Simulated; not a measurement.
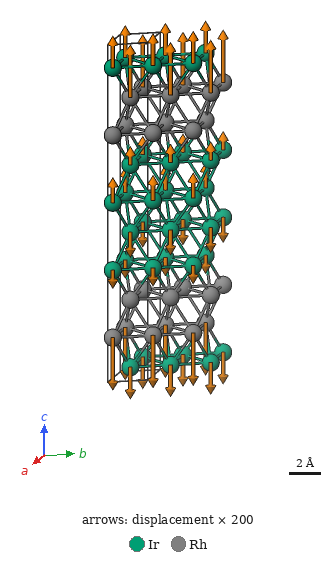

This is a relaxation of solid Ir₃Rh₂ (a generated structure, set up in P-3m1) (coarse preliminary run). The starting structure is drawn; orange arrows show the displacements (the part carried along by the change of the cell is left out), magnified 200 times.

The picture is a ball-and-stick view of the cell of the calculation, repeated 2 × 3 × 1 with one cell outlined, seen slightly off an axis.

All numbers below come from DFT PBE, scalar-relativistic, plane waves, PAW. Set-up: plane-wave cutoff 420 eV; k-point mesh 6 × 6 × 1; occupations gaussian; smearing width 0.1 eV; no spin polarisation; cell and atoms relaxed; force threshold 0.04 eV/Å; at most 70 steps.

**Atoms of which element are displaced furthest, and by how much?**

Rhodium: up to 0.018 Å, against 0.011 Å for iridium.

**What did the optimiser do to the structure, and how much energy did it gain?**

The largest moves relative to the cell, 0.018 Å, are those of Rh atoms. By element the largest moves are Rh 0.018 Å, Ir 0.011 Å. The drawn cell changes as follows: a = b 2.667 → 2.759 Å (+3.5 %), c 22.654 → 21.883 Å (−3.4 %); the volume changes by +3.4 %. Near-neighbour distances that change, for instance: Rh–Rh 2.667 → 2.759 Å, Ir–Ir 2.667 → 2.759 Å, Ir–Ir 2.739 → 2.689 Å, Ir–Rh 2.739 → 2.701 Å. The space group stays P-3m1 (No. 164). Over 4 accepted moves (5 points after the start) the energy falls by 61.1 meV per atom. The largest force component goes from 0.13 to 0.015 eV/Å. The pressure goes from 11.89 to −0.01 GPa. The SCF was repeated once at an unchanged geometry on a basis and grid sized afresh for the cell, which shifted the energy by 0.2 meV per atom at most. Cost: 20 s on 4 threads of Intel(R) Xeon(R) Processor @ 2.50GHz (Skylake/Cascade Lake), with other jobs on the host, peak memory 0.67 GiB.

Limits of the set-up: the k-point mesh is coarse for a cell with partly filled bands.
